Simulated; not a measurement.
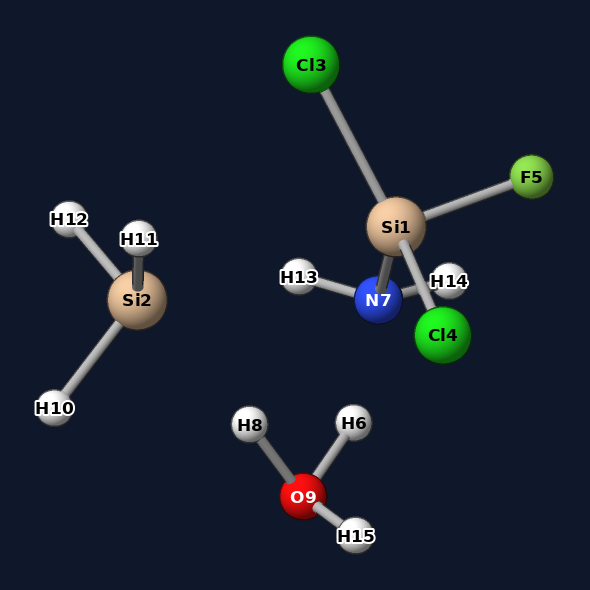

The questions are on Mulliken charges. The geometry was computed by a saddle-point search with PBE0-D4/def2-TZVP. Method: RKS PBE0-D4/def2-TZVP.

**Which atom carries the highest charge (most positive or least negative)?**

Si1 (0.62 e).

**And the lowest?**

N7 (−0.65 e).

Give the Mulliken charges atom by atom.

```tsv
atom	value (e)
Si1	0.62
Si2	−0.29
Cl3	−0.16
Cl4	−0.21
F5	−0.32
H6	0.36
N7	−0.65
H8	0.26
O9	−0.47
H10	−0.03
H11	−0.01
H12	−0.03
H13	0.30
H14	0.27
H15	0.35
```

Mulliken values depend strongly on the basis set and can even reverse the polarity of a bond.

Cost: the PBE0-D4/def2-TZVP vibrational analysis behind this took 4 min of wall time on one NVIDIA H100 GPU, with 4 threads of AMD EPYC 7R13. Shared host and GPU; development build.
